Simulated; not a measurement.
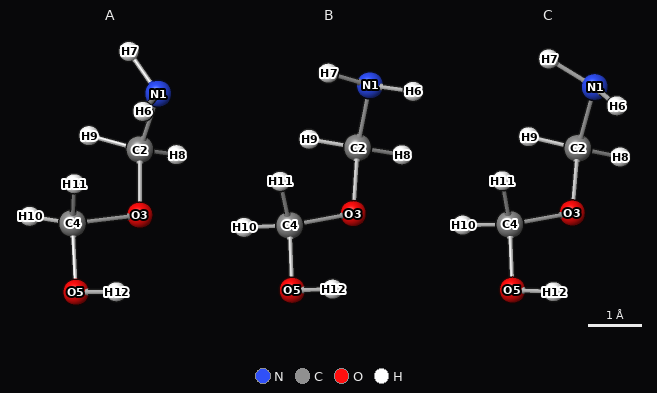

3 geometries from one relaxation of C₂H₇NO₂, in shuffled order. A ball-and-stick model, seen from a free direction.

The run was meant to prepare an end point of a later path (inversion) calculation, from a guessed geometry; whether the relaxed structure still is that end point isn't judged here.

Computed with RKS revPBE/def2-SVP. Set-up: no spin polarisation; force threshold 0.015 eV/Å; at most 40 steps.

> Put them in the order of the run, from the start to the converged end.

A, C, B. They are steps 0, 7, 15, at +20.5 kcal/mol, +3.91 kcal/mol relative to the last. H6 moves most after the best rigid fit: 1.15 Å. Largest moves by element: H 1.15 Å, N 0.22 Å, O 0.12 Å, C 0.08 Å. Among the contacts that change: O3–C4 1.517 → 1.421 Å, N1–H6 1.095 → 1.028 Å, C4–H10 1.054 → 1.119 Å, C2–H8 1.051 → 1.109 Å. Among the angles between lasting bonds that change: N1–C2–O3 111.6° → 117.9°, O5–C4–H10 112.2° → 106.5°, C2–N1–H6 105.3° → 110.9°. Among other motions, groups turn about N1–C2 by about 75°. The energy falls by 20.5 kcal/mol in 13 accepted moves (15 points after the start). Largest force component: 4 eV/Å at the start, 0.012 eV/Å at the end. The line search rejected the trial steps at points 3, 11 of the run, counted from 0.

Timing: the revPBE/def2-SVP relaxation behind this (12 atoms in its input) took 17 s (wall time) on 2 threads of Intel Xeon 6975P-C (Granite Rapids), with a peak memory of 0.16 GiB. Command: `dft run input.yaml --threads 2 --pin off --max-ram 3072MiB --backend cpu --events-out ev --progress --plain --runs-dir out`. The host was shared with other jobs. The program was a development build.
